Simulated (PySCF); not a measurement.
# C₂H₉ClO₂SSi₂: magnetic properties

Wanted: magnetic properties for C₂H₉ClO₂SSi₂ (`O=S(=O)(Cl)CC([SiH3])[SiH3]`).

Computed with PySCF 2.14.0 and routines of our own; the level stands in each step. Atoms count from 0.

## 1. The starting structure

17 atoms, charge 0, multiplicity 1; geometry from: GFN2-xTB.

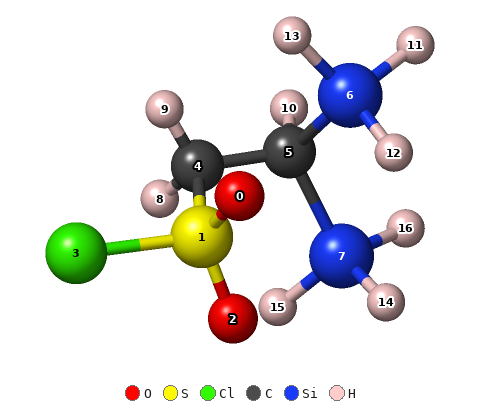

The starting geometry (oxygen red, sulfur yellow, chlorine green, carbon dark grey, silicon blue, hydrogen pink).

## 2. Magnetic properties: GIAO PBE0/pcSseg-1

Job settings and geometry (Å):

```
{"job": {"kind": "mag", "xc": "PBE0", "basis": "pcSseg-1", "isotopologues": 2}, "charge": 0, "multiplicity": 1}
O      1.197115    -1.318315     1.458932
S      1.646335    -0.660447     0.274159
O      2.170413     0.662425     0.390796
Cl     3.155561    -1.804856    -0.473037
C      0.410754    -0.747836    -1.014890
C     -0.733765     0.088879    -0.505941
Si    -1.486951    -0.671214     1.084694
Si    -0.211160     1.923417    -0.312017
H      0.889474    -0.358336    -1.911692
H      0.179418    -1.805116    -1.132321
H     -1.512119     0.056245    -1.276178
H     -2.903957    -0.284186     1.028257
H     -0.933242    -0.144161     2.321119
H     -1.418232    -2.129630     0.981634
H      0.253720     2.276375     1.019493
H      0.738140     2.253451    -1.376147
H     -1.448501     2.675336    -0.566771
```

With the program's defaults for keys left out, this is: GIAO PBE0/pcSseg-1 magnetisability, rotational g tensor and spin-rotation constants, non-relativistic, gas phase.

Started as:

```sh
> OMP_NUM_THREADS=1 python excited_run.py task.json out
```

One launch serves the whole session: the jobs run in the order shown.

What it wrote:

```text
coarse grid: 16424 points
cycle   1  E = -1668.1885739840  dE =  1.623e+00  |g| = 1.137e+00  |ddm| = 3.972e+00
cycle   2  E = -1667.5122685626  dE =  6.763e-01  |g| = 2.231e+00  |ddm| = 2.624e+00
cycle   3  E = -1668.4212383812  dE = -9.090e-01  |g| = 1.728e-01  |ddm| = 1.892e+00
cycle   4  E = -1668.4268294907  dE = -5.591e-03  |g| = 9.179e-02  |ddm| = 2.764e-01
cycle   5  E = -1668.4287978174  dE = -1.968e-03  |g| = 1.566e-02  |ddm| = 9.793e-02
cycle   6  E = -1668.4288556012  dE = -5.778e-05  |g| = 3.586e-03  |ddm| = 2.208e-02
cycle   7  E = -1668.4288581791  dE = -2.578e-06  |g| = 1.114e-03  |ddm| = 4.226e-03
final grid: 140528 points
cycle   8  E = -1668.4962420726  dE = -2.594e-05  |g| = 1.036e-02  |ddm| = 2.660e-02
cycle   9  E = -1668.4962082516  dE =  3.382e-05  |g| = 1.623e-02  |ddm| = 2.241e-02
cycle  10  E = -1668.4962622368  dE = -5.399e-05  |g| = 2.067e-03  |ddm| = 1.504e-02
cycle  11  E = -1668.4962629712  dE = -7.344e-07  |g| = 4.054e-04  |ddm| = 1.804e-03
cycle  12  E = -1668.4962630102  dE = -3.893e-08  |g| = 1.093e-04  |ddm| = 5.147e-04
cycle  13  E = -1668.4962630121  dE = -1.888e-09  |g| = 5.954e-05  |ddm| = 1.264e-04
cycle  14  E = -1668.4962630127  dE = -6.376e-10  |g| = 1.374e-05  |ddm| = 5.584e-05
converged SCF energy = -1668.4962630127

Magnetisability tensor (1e-30 J/T^2)
    -1665.14       61.78       46.59
       61.78    -1623.95       -6.07
       46.59       -6.07    -1559.23
isotropic -1616.11   principal values   -1720.50  -1590.38  -1537.44
isotropic susceptibility -97.324 1e-6 cm^3/mol

Inertial axes            a          b          c
rot. const./GHz      1.6797     0.7568     0.6263
chi total          -103.272    -95.775    -92.926
chi diamagnetic    -870.478  -1652.715  -1979.808
chi paramagnetic    767.206   1556.940   1886.882
quadrupole/D A       -1.752     -3.540      5.292
g nuclear            0.5744     0.5373     0.5393
g electronic        -0.6054    -0.5536    -0.5552
g total             -0.0310    -0.0163    -0.0158

Spin-rotation constants (kHz, H = +C I.J)
atom  isotope        aa         bb         cc
  3   35Cl        0.218      0.484      0.408
  8     1H       -0.179     -0.010     -0.035
  9     1H       -0.179     -0.010     -0.035
 10     1H       -0.147     -0.086     -0.015
 11     1H        0.061     -0.067     -0.057
 12     1H       -0.160     -0.069      0.026
 13     1H       -0.095     -0.008     -0.051
 14     1H       -0.160     -0.069      0.026
 15     1H       -0.095     -0.008     -0.051
 16     1H        0.061     -0.067     -0.057
  0    17O*      -0.429     -0.225     -0.216
  1    33S*       0.767      0.252      0.286
  4    13C*       0.365      0.198      0.132
  5    13C*       0.167      0.093      0.060
  6   29Si*      -1.023     -0.388     -0.347
* in the singly substituted isotopologue

Isotopologues: g along a, b, c
2H    at 8,9,10,11,12,1    -0.0272    -0.0152    -0.0147
18O   at 0                 -0.0305    -0.0162    -0.0158
```

Run time: 61 s. Hardware: 1 thread of Arm Neoverse V1, shared host; peak memory 0.97 GiB.

Key values:

| quantity | value |
| --- | --- |
| magnetisability | -1616·10⁻³⁰ J/T² |
| molar susceptibility | -97.3·10⁻⁶ cm³/mol |
| rotational g (a, b, c) | -0.0310, -0.0163, -0.0158 |

## 3. Magnetic properties: GIAO revPBE/ANO-RCC-VDZP in chloroform

The job, as its differences from that of step 2:

```diff
@@ -1,2 +1,2 @@
-{"job": {"kind": "mag", "xc": "PBE0", "basis": "pcSseg-1", "isotopologues": 2}, "charge": 0, "multiplicity": 1}
+{"job": {"kind": "mag", "xc": "revPBE", "basis": "ANO-RCC-VDZP", "scf": {"guess": "sap"}, "solvent": "chloroform"}, "charge": 0, "multiplicity": 1}
 O      1.197115    -1.318315     1.458932
```

Level: GIAO revPBE/ANO-RCC-VDZP magnetisability, non-relativistic, IEF-PCM chloroform.

What it wrote:

```text
final grid: 140528 points
cycle   1  E = -1591.9833871485  dE =  6.389e+01  |g| = 9.138e+00  |ddm| = 2.418e+01
cycle   2  E = -1460.7293008901  dE =  1.313e+02  |g| = 1.709e+01  |ddm| = 2.936e+01
cycle   3  E = -1639.6566473990  dE = -1.789e+02  |g| = 7.536e+00  |ddm| = 1.816e+01
cycle   4  E = -1647.6518185263  dE = -7.995e+00  |g| = 6.667e+00  |ddm| = 1.408e+01
cycle   5  E = -1659.7133922132  dE = -1.206e+01  |g| = 4.328e+00  |ddm| = 1.437e+01
cycle   6  E = -1665.8513014686  dE = -6.138e+00  |g| = 3.068e+00  |ddm| = 8.888e+00
cycle   7  E = -1663.0801132890  dE =  2.771e+00  |g| = 2.542e+00  |ddm| = 7.818e+00
cycle   8  E = -1668.0066935919  dE = -4.927e+00  |g| = 9.779e-01  |ddm| = 7.690e+00
cycle   9  E = -1668.1292134893  dE = -1.225e-01  |g| = 7.549e-01  |ddm| = 1.755e+00
cycle  10  E = -1668.2431955147  dE = -1.140e-01  |g| = 3.033e-01  |ddm| = 9.379e-01
cycle  11  E = -1668.2649241719  dE = -2.173e-02  |g| = 6.642e-02  |ddm| = 3.192e-01
cycle  12  E = -1668.2659435948  dE = -1.019e-03  |g| = 2.923e-02  |ddm| = 9.407e-02
cycle  13  E = -1668.2661166194  dE = -1.730e-04  |g| = 1.306e-02  |ddm| = 3.912e-02
cycle  14  E = -1668.2661637199  dE = -4.710e-05  |g| = 2.045e-03  |ddm| = 1.885e-02
cycle  15  E = -1668.2661637140  dE =  5.888e-09  |g| = 2.317e-03  |ddm| = 4.352e-03
cycle  16  E = -1668.2661647818  dE = -1.068e-06  |g| = 6.727e-04  |ddm| = 2.548e-03
cycle  17  E = -1668.2661648779  dE = -9.610e-08  |g| = 1.575e-04  |ddm| = 7.670e-04
cycle  18  E = -1668.2661648841  dE = -6.117e-09  |g| = 3.582e-05  |ddm| = 1.908e-04
cycle  19  E = -1668.2661648843  dE = -2.301e-10  |g| = 2.591e-05  |ddm| = 6.016e-05
converged SCF energy = -1668.2661648843

Magnetisability tensor (1e-30 J/T^2)
    -1595.42       58.99       46.72
       58.99    -1560.37       -9.19
       46.72       -9.19    -1501.01
isotropic -1552.27   principal values   -1651.91  -1526.48  -1478.41
isotropic susceptibility -93.480 1e-6 cm^3/mol

Inertial axes            a          b          c
rot. const./GHz      1.6797     0.7568     0.6263
chi total           -99.044    -91.927    -89.468
chi diamagnetic    -868.381  -1650.505  -1978.828
chi paramagnetic    769.337   1558.578   1889.360
quadrupole/D A       -2.321     -4.300      6.620
```

It took 89 s on 1 thread of Arm Neoverse V1, shared host; peak memory 0.92 GiB.

From this job:

| quantity | value |
| --- | --- |
| magnetisability | -1552·10⁻³⁰ J/T² |
| molar susceptibility | -93.5·10⁻⁶ cm³/mol |

## 4. Magnetic properties: GIAO revPBE/MINI

The job, as its differences from that of step 3:

```diff
@@ -1,2 +1,2 @@
-{"job": {"kind": "mag", "xc": "revPBE", "basis": "ANO-RCC-VDZP", "scf": {"guess": "sap"}, "solvent": "chloroform"}, "charge": 0, "multiplicity": 1}
+{"job": {"kind": "mag", "xc": "revPBE", "basis": "MINI", "grid": 0, "scf": {"max_cycle": 87}}, "charge": 0, "multiplicity": 1}
 O      1.197115    -1.318315     1.458932
```

With the program's defaults for keys left out, this is: GIAO revPBE/MINI magnetisability, rotational g tensor and spin-rotation constants, non-relativistic, gas phase.

What it wrote:

```text
final grid: 16424 points
cycle   1  E = -1658.9761030527  dE =  1.457e+00  |g| = 1.065e+00  |ddm| = 6.357e+00
cycle   2  E = -1657.1312822677  dE =  1.845e+00  |g| = 2.295e+00  |ddm| = 7.708e+00
cycle   3  E = -1659.1930523846  dE = -2.062e+00  |g| = 7.138e-01  |ddm| = 6.519e+00
cycle   4  E = -1659.4221471427  dE = -2.291e-01  |g| = 7.852e-02  |ddm| = 1.873e+00
cycle   5  E = -1659.4209847995  dE =  1.162e-03  |g| = 9.453e-02  |ddm| = 4.846e-01
cycle   6  E = -1659.4251489801  dE = -4.164e-03  |g| = 1.053e-02  |ddm| = 2.660e-01
cycle   7  E = -1659.4251637882  dE = -1.481e-05  |g| = 8.381e-03  |ddm| = 3.467e-02
cycle   8  E = -1659.4251826361  dE = -1.885e-05  |g| = 4.537e-03  |ddm| = 1.972e-02
cycle   9  E = -1659.4251893831  dE = -6.747e-06  |g| = 7.279e-04  |ddm| = 8.713e-03
cycle  10  E = -1659.4251895441  dE = -1.611e-07  |g| = 2.687e-04  |ddm| = 1.497e-03
cycle  11  E = -1659.4251895805  dE = -3.635e-08  |g| = 9.356e-06  |ddm| = 7.690e-04
cycle  12  E = -1659.4251895805  dE = -4.184e-11  |g| = 2.739e-06  |ddm| = 3.256e-05
converged SCF energy = -1659.4251895805

Magnetisability tensor (1e-30 J/T^2)
    -1948.05       75.98       64.79
       75.98    -1909.63      -14.66
       64.79      -14.66    -1833.67
isotropic -1897.12   principal values   -2026.42  -1864.63  -1800.30
isotropic susceptibility -114.247 1e-6 cm^3/mol

Inertial axes            a          b          c
rot. const./GHz      1.6797     0.7568     0.6263
chi total          -121.295   -112.290   -109.155
chi diamagnetic    -893.525  -1679.165  -2006.790
chi paramagnetic    772.229   1566.875   1897.635
quadrupole/D A       -5.907     -1.914      7.821
g nuclear            0.5744     0.5373     0.5393
g electronic        -0.6094    -0.5571    -0.5583
g total             -0.0350    -0.0198    -0.0190

Spin-rotation constants (kHz, H = +C I.J)
atom  isotope        aa         bb         cc
  3   35Cl        0.198      0.485      0.421
  8     1H       -0.211     -0.025     -0.051
  9     1H       -0.211     -0.025     -0.052
 10     1H       -0.170     -0.097     -0.026
 11     1H        0.027     -0.090     -0.073
 12     1H       -0.213     -0.099      0.010
 13     1H       -0.137     -0.030     -0.071
 14     1H       -0.213     -0.099      0.010
 15     1H       -0.137     -0.030     -0.071
 16     1H        0.027     -0.090     -0.072
  0    17O*      -0.246     -0.313     -0.236
  1    33S*       0.425      0.056      0.170
  4    13C*       0.263      0.129      0.091
  5    13C*       0.039      0.053      0.025
  6   29Si*      -0.439     -0.111     -0.138
* in the singly substituted isotopologue
```

Wall time 11 s (1 thread of Arm Neoverse V1, shared host); peak memory 0.4 GiB.

It converged, yet the result is unsound: grid level 0 is too coarse; the basis MINI is minimal.

## 5. What came out

| quantity | value |
| --- | --- |
| magnetisability (step 2, GIAO PBE0/pcSseg-1) | -1616·10⁻³⁰ J/T² |
| molar susceptibility (step 2, GIAO PBE0/pcSseg-1) | -97.3·10⁻⁶ cm³/mol |
| rotational g (a, b, c) (step 2, GIAO PBE0/pcSseg-1) | -0.0310, -0.0163, -0.0158 |
| runs | 0 failed, 1 ended on unsound input |

**Reading.** The values above hold for this geometry and these levels alone. Vibrational averaging and real surroundings are missing from these values.
